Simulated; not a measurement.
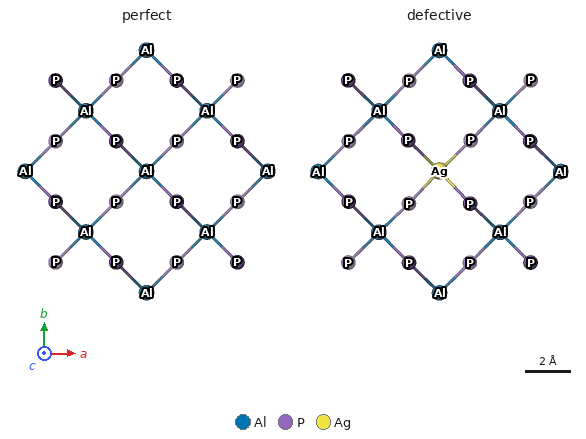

Left: perfect AlP. Right: the same region with one point defect, after relaxing the atoms in a supercell of 64 sites. A ball-and-stick model of the atoms within 6.0 Å of one point, in a slice 5.0 Å thick across the line of sight, seen along the c axis.

Level of theory: DFT, PBEsol, PAW, plane waves. Settings: plane-wave cutoff 420 eV; k-point mesh 1 × 1 × 1; mesh shifted by (0.25, 0.25, 0.25); collinear spin. Fermi-Dirac smearing of 0.01 eV. A uniform background neutralises the charged cell. The axes drawn are those of the host's conventional cell.

Q: Which defect is it?

A: An aluminium atom is replaced by silver.

The charge state of the cell is −1.

Q: How does the lattice respond?

A: In the host the Al atom has 4 P at 2.37 Å; the Ag atom ends with 4 P at 2.42 to 2.45 Å. Of the host's atoms, a phosphorus atom moves furthest from its site, by 0.08 Å. The cell's net moment is 1.00 μB.

Limits of the set-up: the cell is charged, on a uniform background, and energies carry no finite-size correction.

Run time: a run of the PBEsol relaxation behind this (64 atoms in its input) took 4.4 s of wall time on one NVIDIA GB200 GPU, with 8 threads of Arm Neoverse V2. The machine was shared with other jobs. The program was a development build.
